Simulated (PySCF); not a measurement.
# C3H8BFSi: core binding energies at several levels of theory

How much do the core binding energies of C3H8BFSi (`B[Si@H]1C[C@@H](F)C1`) depend on the level of theory, and what does each level cost?

Computed with PySCF 2.14.0, with density-fitted response routines of our own, on a single molecule in the gas phase. Atoms are numbered from 0 throughout.

## Step 1: The molecule as given

14 atoms, charge 0, multiplicity 1; geometry from: PBE0-D3(BJ)/def2-SVP.

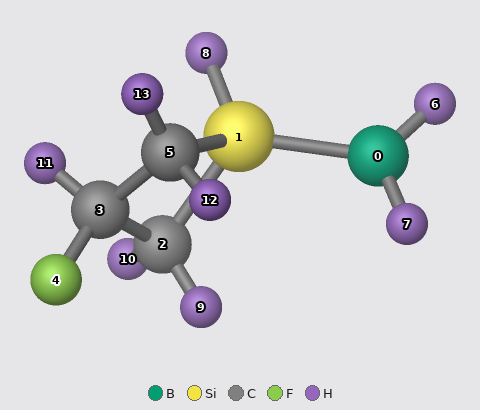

As it starts; boron teal, silicon yellow, carbon grey, fluorine green, hydrogen purple, atoms numbered.

## Step 2: X-ray photoelectron lines: SCAN, X2C

What the job is given:

```
{"job": {"kind": "xps"}, "charge": 0, "multiplicity": 1}
B      2.437995     0.260012     0.608030
Si     0.547628     0.776711     0.172355
C     -0.294822    -0.116967    -1.299707
C     -1.507635    -0.290865    -0.382389
F     -2.246253    -1.425157    -0.625697
C     -0.846187    -0.251592     0.997313
H      3.306527     1.045868     0.901987
H      2.725403    -0.915369     0.579111
H      0.246811     2.241955     0.186863
H      0.195841    -1.093987    -1.440884
H     -0.469786     0.348802    -2.278464
H     -2.189875     0.571421    -0.495335
H     -0.448600    -1.251357     1.237568
H     -1.455990     0.110469     1.835197
```

Method: delta-SCF UKS SCAN, pcX-2 on the ionised atom, pcseg-1 elsewhere, spin-free X2C.

Command:

```bash
OMP_NUM_THREADS=1 python probes_run.py task.json out
```

The driver reads the jobs from task.json and runs them one after another.

Standard output:

```text
ground state, core basis on atom 0 (B), 159 functions
  cycle   1  E = -533.71057009  |g| = 5.85e-01
  cycle   2  E = -533.57456194  |g| = 9.34e-01
  cycle   3  E = -533.78523079  |g| = 1.20e-01
  cycle   4  E = -533.78984279  |g| = 3.28e-02
  cycle   5  E = -533.79011582  |g| = 1.09e-02
  cycle   6  E = -533.79014945  |g| = 2.89e-03
  cycle   7  E = -533.79015070  |g| = 9.23e-04
  cycle   8  E = -533.79015092  |g| = 5.03e-04
  cycle   9  E = -533.79015157  |g| = 1.07e-04
  E(ground) = -533.82679545 Eh
hole in B 1s of atom 0
  cycle   1  E = -526.15233383  |g| = 1.14e+00
  cycle   2  E = -523.59257496  |g| = 2.18e+00
  cycle   3  E = -526.29410334  |g| = 7.52e-01
  cycle   4  E = -526.56595774  |g| = 2.08e-01
  cycle   5  E = -526.54420882  |g| = 2.40e-01
  cycle   6  E = -526.58484825  |g| = 7.05e-02
  cycle   7  E = -526.58629759  |g| = 7.23e-02
  cycle   8  E = -526.58767362  |g| = 6.46e-02
  cycle   9  E = -526.58940910  |g| = 4.41e-02
  cycle  10  E = -526.59041817  |g| = 2.60e-02
  cycle  11  E = -526.59087348  |g| = 7.25e-03
  cycle  12  E = -526.59089696  |g| = 3.31e-03
  cycle  13  E = -526.59090439  |g| = 7.56e-04
  cycle  14  E = -526.59090518  |g| = 2.74e-04
  E(ion) = -526.62723551 Eh   <S^2> = 1.2204   hole on atom = 1.000   binding energy = 195.910 eV
ground state, core basis on atom 1 (Si), 170 functions
  cycle   1  E = -533.89503586  |g| = 2.86e-01
  cycle   2  E = -533.89496504  |g| = 3.93e-02
  cycle   3  E = -533.89460450  |g| = 4.77e-02
  cycle   4  E = -533.89519702  |g| = 1.26e-02
  cycle   5  E = -533.89523361  |g| = 1.84e-03
  cycle   6  E = -533.89523555  |g| = 3.67e-04
  E(ground) = -533.88852436 Eh
hole in Si 1s of atom 1
  cycle   1  E = -464.97702302  |g| = 4.35e+00
  cycle   2  E = -464.70061609  |g| = 2.33e+00
  cycle   3  E = -465.28325215  |g| = 1.18e+00
  cycle   4  E = -465.98998841  |g| = 3.91e-01
  cycle   5  E = -466.03152987  |g| = 1.93e-01
  cycle   6  E = -466.04549781  |g| = 4.17e-02
  cycle   7  E = -466.04594499  |g| = 2.68e-02
  cycle   8  E = -466.04635584  |g| = 4.34e-03
  cycle   9  E = -466.04636391  |g| = 1.34e-03
  cycle  10  E = -466.04636475  |g| = 5.01e-04
  cycle  11  E = -466.04636548  |g| = 2.16e-04
  E(ion) = -466.04771004 Eh   <S^2> = 0.7527   hole on atom = 1.000   binding energy = 1846.043 eV
hole in Si 2p of atom 1
  cycle   1  E = -529.63617112  |g| = 1.24e+00
  cycle   2  E = -529.24167486  |g| = 1.33e+00
  cycle   3  E = -529.84875888  |g| = 5.08e-01
  cycle   4  E = -529.96406054  |g| = 1.30e-01
  cycle   5  E = -529.96774668  |g| = 6.18e-02
  cycle   6  E = -529.96953287  |g| = 1.53e-02
  cycle   7  E = -529.96961485  |g| = 6.73e-03
  cycle   8  E = -529.96964055  |g| = 1.51e-03
  cycle   9  E = -529.96964138  |g| = 4.87e-04
  E(ion) = -529.97489890 Eh   <S^2> = 0.7521   hole on atom = 1.003   binding energy = 106.495 eV
  2p3/2 = 106.303 eV   2p1/2 = 106.927 eV
ground state, core basis on atom 2 (C), 159 functions
  cycle   1  E = -533.80172755  |g| = 6.12e-02
  cycle   2  E = -533.80166199  |g| = 3.00e-02
  cycle   3  E = -533.80177636  |g| = 2.29e-02
  cycle   4  E = -533.80190968  |g| = 5.39e-03
  cycle   5  E = -533.80191777  |g| = 4.91e-04
  E(ground) = -533.83696842 Eh
hole in C 1s of atom 2
  cycle   1  E = -522.55803322  |g| = 1.51e+00
  cycle   2  E = -521.72218594  |g| = 1.93e+00
  cycle   3  E = -523.08052449  |g| = 3.92e-01
  cycle   4  E = -523.11669676  |g| = 2.74e-01
  cycle   5  E = -523.14022772  |g| = 6.04e-02
  cycle   6  E = -523.14145390  |g| = 1.40e-02
  cycle   7  E = -523.14153197  |g| = 8.24e-03
  cycle   8  E = -523.14157198  |g| = 2.31e-03
  cycle   9  E = -523.14157640  |g| = 8.34e-04
  cycle  10  E = -523.14157658  |g| = 3.77e-04
  E(ion) = -523.17546776 Eh   <S^2> = 0.7691   hole on atom = 1.000   binding energy = 290.114 eV
ground state, core basis on atom 3 (C), 159 functions
  cycle   1  E = -533.80656980  |g| = 5.92e-02
  cycle   2  E = -533.80643851  |g| = 3.20e-02
  cycle   3  E = -533.80641932  |g| = 3.39e-02
  cycle   4  E = -533.80666442  |g| = 3.43e-03
  cycle   5  E = -533.80666715  |g| = 7.54e-04
  cycle   6  E = -533.80666820  |g| = 1.04e-04
  E(ground) = -533.84106115 Eh
hole in C 1s of atom 3
  cycle   1  E = -522.47778491  |g| = 1.51e+00
  cycle   2  E = -518.98097921  |g| = 2.74e+00
  cycle   3  E = -519.78845473  |g| = 2.00e+00
  cycle   4  E = -522.93273909  |g| = 5.63e-01
  cycle   5  E = -523.02683263  |g| = 1.78e-01
  cycle   6  E = -523.04141248  |g| = 7.73e-02
  cycle   7  E = -523.04444077  |g| = 2.32e-02
  cycle   8  E = -523.04472905  |g| = 8.24e-03
  cycle   9  E = -523.04477267  |g| = 2.23e-03
  cycle  10  E = -523.04477725  |g| = 1.08e-03
  cycle  11  E = -523.04477855  |g| = 3.99e-04
  E(ion) = -523.07955744 Eh   <S^2> = 0.7732   hole on atom = 1.000   binding energy = 292.835 eV
ground state, core basis on atom 4 (F), 159 functions
  cycle   1  E = -533.84553933  |g| = 1.18e-01
  cycle   2  E = -533.84506922  |g| = 6.88e-02
  cycle   3  E = -533.84508894  |g| = 6.90e-02
  cycle   4  E = -533.84575426  |g| = 4.22e-03
  cycle   5  E = -533.84575907  |g| = 6.32e-04
  cycle   6  E = -533.84575932  |g| = 2.24e-04
  E(ground) = -533.88284212 Eh
hole in F 1s of atom 4
  cycle   1  E = -507.51421489  |g| = 2.58e+00
  cycle   2  E = -506.84373645  |g| = 2.40e+00
  cycle   3  E = -508.13741090  |g| = 6.97e-01
  cycle   4  E = -508.33498610  |g| = 3.87e-01
  cycle   5  E = -508.41530829  |g| = 6.47e-02
  cycle   6  E = -508.41671921  |g| = 3.13e-02
  cycle   7  E = -508.41723518  |g| = 6.49e-03
  cycle   8  E = -508.41725731  |g| = 2.93e-03
  cycle   9  E = -508.41726156  |g| = 5.16e-04
  cycle  10  E = -508.41726252  |g| = 1.73e-04
  E(ion) = -508.46039081 Eh   <S^2> = 0.7575   hole on atom = 1.000   binding energy = 691.780 eV
```

Wall time 53 s (1 thread of Arm Neoverse V1, shared host); peak memory 0.6 GiB.

The holes in one table. −ε is the ground-state orbital energy:

```
       hole  stands for                                        environment  ΔSCF (eV; 2p as the shell's mean)  −ε (eV)   ⟨S²⟩
  B1s on B0          B0                            boron bonded to Si, 2 H                  195.91 (doubtful)    180.9  1.220
Si1s on Si1         Si1  silicon bonded to 2 C, B, H, in a 4-membered ring                            1846.04   1793.2  0.753
Si2p on Si1         Si1  silicon bonded to 2 C, B, H, in a 4-membered ring                             106.51     96.0  0.752
  C1s on C2      C2, C5                               sp3 CH2 bonded to Si                             290.11    273.6  0.769
  C1s on C3          C3                                 sp3 CH bonded to F                             292.84    275.9  0.773
  F1s on F4          F4                          fluorine on an sp3 carbon                             691.78    666.1  0.757
```

Each hole run stands for the others of its class of like atoms.

Doubtful: the ion did not converge, its hole moved, or its ⟨S²⟩ is well above 0.75.

With the spin-orbit splitting: Si1 2p3/2 106.30, 2p1/2 106.93 eV. The table gives each 2p level as the mean over the whole 2p shell (two parts 2p3/2, one part 2p1/2), which differs a little from the single hole in the log.

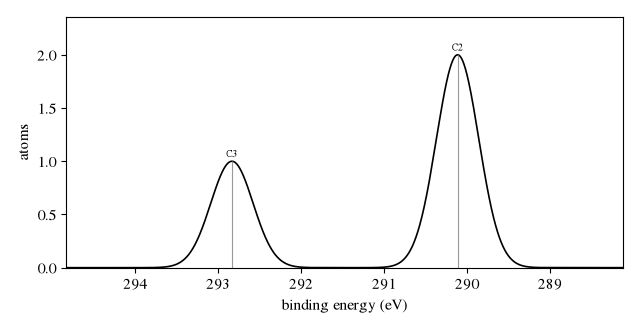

The C1s photoelectron lines, weighted by the number of atoms. Lines are broadened to a width of 0.60 eV (Gaussian).

## Step 3: Core-electron binding energies: B3LYP, X2C

Same as in step 2 but for these lines:

```diff
@@ -1,2 +1,2 @@
-{"job": {"kind": "xps"}, "charge": 0, "multiplicity": 1}
+{"job": {"kind": "xps", "xc": "B3LYP"}, "charge": 0, "multiplicity": 1}
 B      2.437995     0.260012     0.608030
```

Method: delta-SCF UKS B3LYP, pcX-2 on the ionised atom, pcseg-1 elsewhere, spin-free X2C.

Standard output:

```text
ground state, core basis on atom 0 (B), 159 functions
  cycle   1  E = -533.86106981  |g| = 5.37e-01
  cycle   2  E = -533.80438394  |g| = 7.60e-01
  cycle   3  E = -533.92316677  |g| = 5.69e-02
  cycle   4  E = -533.92381960  |g| = 2.54e-02
  cycle   5  E = -533.92395911  |g| = 7.22e-03
  cycle   6  E = -533.92397003  |g| = 2.16e-03
  cycle   7  E = -533.92397236  |g| = 6.18e-04
  cycle   8  E = -533.92397281  |g| = 8.80e-05
  E(ground) = -533.92428029 Eh
hole in B 1s of atom 0
  cycle   1  E = -526.27244707  |g| = 1.14e+00
  cycle   2  E = -524.00292520  |g| = 2.07e+00
  cycle   3  E = -526.46217155  |g| = 6.69e-01
  cycle   4  E = -526.68231584  |g| = 1.88e-01
  cycle   5  E = -526.68352144  |g| = 1.71e-01
  cycle   6  E = -526.70220029  |g| = 6.15e-02
  cycle   7  E = -526.70450041  |g| = 2.64e-02
  cycle   8  E = -526.70532186  |g| = 1.75e-02
  cycle   9  E = -526.70577496  |g| = 1.58e-02
  cycle  10  E = -526.70631847  |g| = 1.44e-02
  cycle  11  E = -526.70644066  |g| = 6.91e-03
  cycle  12  E = -526.70647258  |g| = 1.38e-03
  cycle  13  E = -526.70647730  |g| = 4.71e-04
  E(ion) = -526.70673831 Eh   <S^2> = 1.0373   hole on atom = 1.000   binding energy = 196.399 eV
ground state, core basis on atom 1 (Si), 170 functions
  cycle   1  E = -533.99879129  |g| = 1.63e-01
  cycle   2  E = -533.99886397  |g| = 3.35e-02
  cycle   3  E = -533.99889259  |g| = 2.21e-02
  cycle   4  E = -533.99897139  |g| = 7.19e-03
  cycle   5  E = -533.99898170  |g| = 9.73e-04
  cycle   6  E = -533.99898003  |g| = 6.47e-05
  E(ground) = -533.99932018 Eh
hole in Si 1s of atom 1
  cycle   1  E = -465.11935259  |g| = 4.39e+00
  cycle   2  E = -465.29793422  |g| = 2.10e+00
  cycle   3  E = -465.89432961  |g| = 7.55e-01
  cycle   4  E = -466.16366782  |g| = 3.07e-01
  cycle   5  E = -466.20382374  |g| = 1.06e-01
  cycle   6  E = -466.20806648  |g| = 1.55e-02
  cycle   7  E = -466.20812888  |g| = 9.75e-03
  cycle   8  E = -466.20817696  |g| = 1.00e-03
  cycle   9  E = -466.20817727  |g| = 3.09e-04
  E(ion) = -466.20847599 Eh   <S^2> = 0.7519   hole on atom = 1.000   binding energy = 1844.683 eV
hole in Si 2p of atom 1
  cycle   1  E = -529.74767632  |g| = 1.23e+00
  cycle   2  E = -529.64983941  |g| = 1.10e+00
  cycle   3  E = -530.04861081  |g| = 2.65e-01
  cycle   4  E = -530.08193272  |g| = 9.99e-02
  cycle   5  E = -530.08512746  |g| = 3.44e-02
  cycle   6  E = -530.08566027  |g| = 5.34e-03
  cycle   7  E = -530.08567194  |g| = 1.73e-03
  cycle   8  E = -530.08567302  |g| = 4.92e-04
  E(ion) = -530.08595503 Eh   <S^2> = 0.7522   hole on atom = 1.002   binding energy = 106.488 eV
  2p3/2 = 106.304 eV   2p1/2 = 106.923 eV
ground state, core basis on atom 2 (C), 159 functions
  cycle   1  E = -533.93318128  |g| = 4.40e-02
  cycle   2  E = -533.93314117  |g| = 2.28e-02
  cycle   3  E = -533.93320186  |g| = 1.78e-02
  cycle   4  E = -533.93327475  |g| = 3.06e-03
  cycle   5  E = -533.93327865  |g| = 3.80e-04
  E(ground) = -533.93360355 Eh
hole in C 1s of atom 2
  cycle   1  E = -522.69615787  |g| = 1.52e+00
  cycle   2  E = -522.05217480  |g| = 1.84e+00
  cycle   3  E = -523.23480712  |g| = 3.01e-01
  cycle   4  E = -523.26130176  |g| = 1.73e-01
  cycle   5  E = -523.27068666  |g| = 3.39e-02
  cycle   6  E = -523.27110366  |g| = 7.30e-03
  cycle   7  E = -523.27113105  |g| = 2.80e-03
  cycle   8  E = -523.27113640  |g| = 9.69e-04
  cycle   9  E = -523.27113753  |g| = 3.60e-04
  E(ion) = -523.27133597 Eh   <S^2> = 0.7606   hole on atom = 1.000   binding energy = 290.135 eV
ground state, core basis on atom 3 (C), 159 functions
  cycle   1  E = -533.93718545  |g| = 4.77e-02
  cycle   2  E = -533.93706824  |g| = 3.67e-02
  cycle   3  E = -533.93726224  |g| = 1.81e-02
  cycle   4  E = -533.93731702  |g| = 3.50e-03
  cycle   5  E = -533.93732105  |g| = 2.98e-04
  E(ground) = -533.93741468 Eh
hole in C 1s of atom 3
  cycle   1  E = -522.61310805  |g| = 1.52e+00
  cycle   2  E = -519.66376387  |g| = 2.68e+00
  cycle   3  E = -522.73213021  |g| = 9.38e-01
  cycle   4  E = -523.11357566  |g| = 4.23e-01
  cycle   5  E = -523.16671330  |g| = 1.39e-01
  cycle   6  E = -523.17295258  |g| = 3.31e-02
  cycle   7  E = -523.17361190  |g| = 8.63e-03
  cycle   8  E = -523.17365018  |g| = 2.49e-03
  cycle   9  E = -523.17365472  |g| = 7.86e-04
  cycle  10  E = -523.17365611  |g| = 2.86e-04
  E(ion) = -523.17373903 Eh   <S^2> = 0.7617   hole on atom = 1.000   binding energy = 292.895 eV
ground state, core basis on atom 4 (F), 159 functions
  cycle   1  E = -533.98306317  |g| = 8.51e-02
  cycle   2  E = -533.98271668  |g| = 6.18e-02
  cycle   3  E = -533.98305377  |g| = 3.94e-02
  cycle   4  E = -533.98328038  |g| = 1.55e-03
  cycle   5  E = -533.98328149  |g| = 5.94e-04
  cycle   6  E = -533.98328150  |g| = 7.89e-05
  E(ground) = -533.98374280 Eh
hole in F 1s of atom 4
  cycle   1  E = -507.66244887  |g| = 2.60e+00
  cycle   2  E = -507.37430602  |g| = 2.27e+00
  cycle   3  E = -508.46618843  |g| = 4.81e-01
  cycle   4  E = -508.53019848  |g| = 2.91e-01
  cycle   5  E = -508.57247366  |g| = 3.08e-02
  cycle   6  E = -508.57282228  |g| = 9.65e-03
  cycle   7  E = -508.57288400  |g| = 1.08e-03
  cycle   8  E = -508.57288436  |g| = 3.85e-04
  E(ion) = -508.57313683 Eh   <S^2> = 0.7550   hole on atom = 1.000   binding energy = 691.458 eV
```

Wall time 60 s (1 thread of Arm Neoverse V1, shared host); peak memory 0.67 GiB.

The holes in one table. −ε is the ground-state orbital energy:

```
       hole  stands for                                        environment  ΔSCF (eV; 2p as the shell's mean)  −ε (eV)   ⟨S²⟩
  B1s on B0          B0                            boron bonded to Si, 2 H                  196.40 (doubtful)    184.5  1.037
Si1s on Si1         Si1  silicon bonded to 2 C, B, H, in a 4-membered ring                            1844.68   1802.7  0.752
Si2p on Si1         Si1  silicon bonded to 2 C, B, H, in a 4-membered ring                             106.51     98.6  0.752
  C1s on C2      C2, C5                               sp3 CH2 bonded to Si                             290.14    276.9  0.761
  C1s on C3          C3                                 sp3 CH bonded to F                             292.89    279.2  0.762
  F1s on F4          F4                          fluorine on an sp3 carbon                             691.46    671.5  0.755
```

Each hole run stands for the others of its class of like atoms.

Doubtful: the ion did not converge, its hole moved, or its ⟨S²⟩ is well above 0.75.

With the spin-orbit splitting: Si1 2p3/2 106.30, 2p1/2 106.92 eV. The table gives each 2p level as the mean over the whole 2p shell (two parts 2p3/2, one part 2p1/2), which differs a little from the single hole in the log.

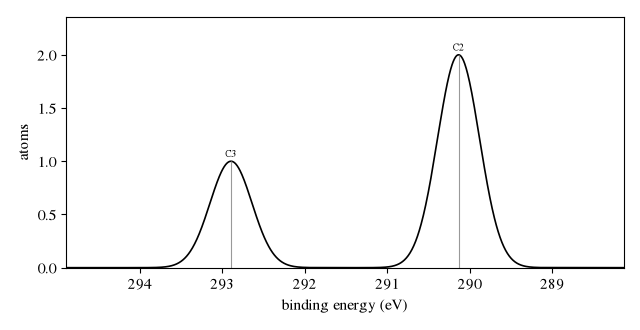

The C1s photoelectron lines, weighted by the number of atoms. Lines are broadened to a width of 0.60 eV (Gaussian).

(Part 1 of 4 ends here.)
